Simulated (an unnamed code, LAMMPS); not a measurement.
amorphous Cd12Hg24S36: Lowdin charge (valence less population).

Computed with the unnamed code: Kohn-Sham DFT, PBE, PAW (set soft_2, large core), plane waves. Settings: cutoff 420 eV, 1×1×1 k-mesh, Gaussian occupations, smearing width 0.05 eV. One k-point samples the zone, so gaps and level spacings can miss the band edges. The program's warnings: datasets by core. Among the changes of functional, dispersion, potentials or spin set against this reference that can be judged, functional BLYP moves the forces most, by 79 meV/Å r.m.s. (21 %). Left aside here: functional r2SCAN (small core, 500 eV) (80 meV/Å). Only the Γ point is sampled, in a cell whose shortest periodic width is 12 Å, which is coarse for a cell with partly filled levels. Spin–orbit coupling is left out, which matters for the levels of the heavy elements.

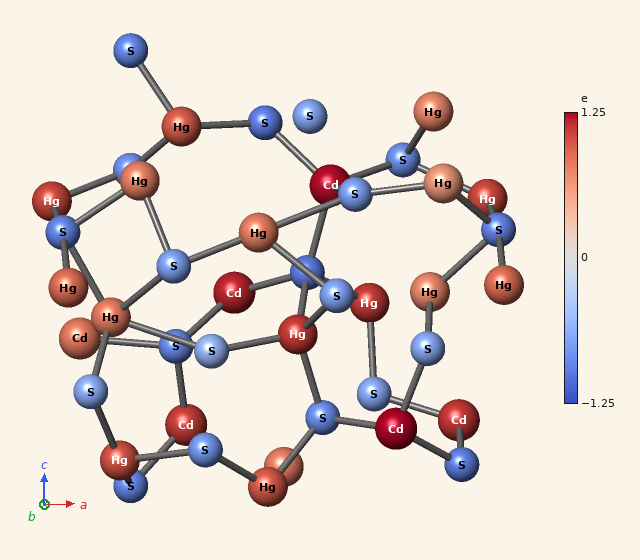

Atoms coloured by Lowdin charge (valence less population). Drawn is a slice 7 Å thick, seen along the normal of the ac plane. Bonds to atoms that aren't drawn are left out.

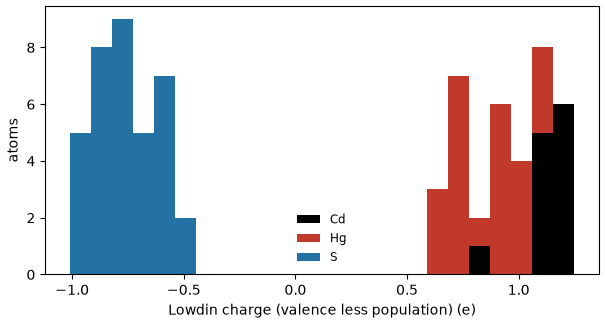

Lowdin charge (valence less population) as a stacked histogram.

**Question.** What does this show?

Electrons move towards the most electronegative element, S, which turns negative. Of the Lowdin charge (valence less population) by atom, the largest in size is 1.25 e, on Cd3; means by element: Cd 1.14, Hg 0.86, S -0.76.

[Hosts, paths, dates, database ids (printed as entryN), source tags and the programs' standing remarks are cut or masked in the printed files.]

Wall times in the study that this comes from, which may hold more runs than are used here (CdHg2S3, 72 atoms), on shared hosts:

| program | run | level | k-mesh | cutoff | hardware | runs | wall time |
| --- | --- | --- | --- | --- | --- | --- | --- |
| unnamed code | SCF and DOS | PBE | 1×1×1 | 420 eV | 4 threads of Arm Neoverse V2 | 2 | 44 to 46 s each |
| unnamed code | SCF and DOS | PBE, low-accuracy support functions | 1×1×1 | 420 eV | 4 threads of Arm Neoverse V2 | 1 | 2.6 min |
| unnamed code | SCF and DOS | PBE | 1×1×1 | 600 eV | 4 threads of Arm Neoverse V2 | 1 | 63 s |
| unnamed code | SCF and DOS | r2SCAN | 1×1×1 | 500 eV | 4 threads of Arm Neoverse V2 | 1 | 98 s |
| unnamed code | SCF and DOS (altered settings) | PBE | 1×1×1 | 300 eV | 4 threads of Arm Neoverse V2 | 1 | 26 s |
| unnamed code | SCF and DOS | BLYP | 1×1×1 | 420 eV | 4 threads of Arm Neoverse V2 | 1 | 70 s |
| unnamed code | SCF and DOS | PBE+D3(BJ) | 1×1×1 | 420 eV | 4 threads of Arm Neoverse V2 | 1 | 41 s |
| unnamed code | SCF and DOS (altered settings) | PBE | 1×1×1 | 420 eV | 4 threads of Arm Neoverse V2 | 1 | 40 s |
